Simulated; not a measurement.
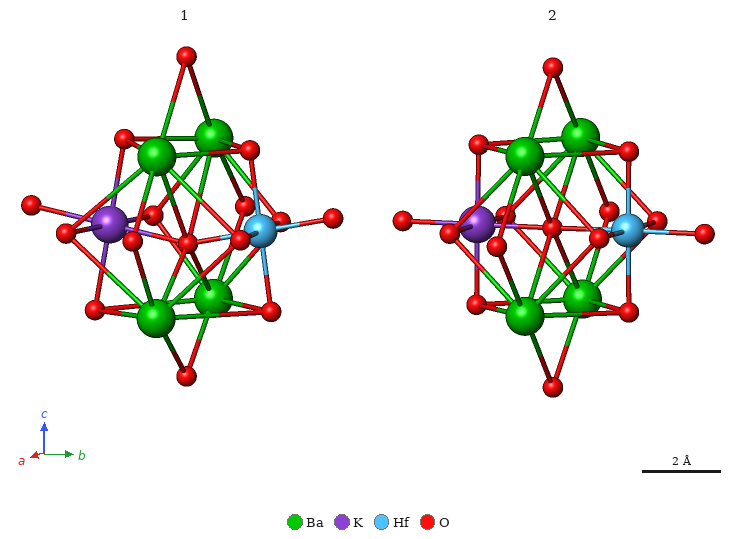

Two geometries of a defect cell of composition Ba8KHf7O24, drawn at one scale. One is the start of a relaxation, the other its converged end. The picture is a ball-and-stick view of the atoms within 4.2 Å of the atom that moves most (axes of the cell of the calculation, reduced to other axes (origin shifted)), seen slightly off an axis. Lengths and directions refer to the drawn axes.

These are results of an electronic-structure code, DFT, PBEsol, PAW, plane waves, not measurements. Settings: plane-wave cutoff 420 eV; k-point mesh 1 × 1 × 1; mesh shifted by (0.25, 0.25, 0.25); collinear spin; atoms relaxed in a fixed cell; force threshold 0.03 eV/Å; at most 80 steps.

**Which of the two is the end point?**

Structure 1 is the relaxed one. Over 11 geometry steps the energy falls by 2.249 eV per cell of the calculation. Largest force component: 4.2 eV/Å at the start, 0.0076 eV/Å at the end. An O atom moves most: 0.49 Å roughly along [1 1 −2]. Largest moves by element: O 0.49 Å, Ba 0.08 Å, K 0.05 Å, Hf 0.04 Å. The lattice vectors keep their values. Near-neighbour distances that change, for instance: Ba–O 2.982 → 3.419 Å, Ba–O 2.932 → 2.582 Å, Ba–O 2.961 → 3.286 Å, Ba–O 2.928 → 3.240 Å. Among the angles between lasting bonds that change: K–O–Hf 177.9° → 155.5°, Ba–O–Ba 178.6° → 161.8°, Ba–O–Hf 89.7° → 106.5°. The program noted that the starting moments weren't kept. The run took 20 s on 1 × NVIDIA GB200 with 8 threads of Arm Neoverse-V2, peak memory 1.8 GiB.

Limits of the set-up: the periodic images lie only 8.3 Å apart, so the values are limited by the cell's size.
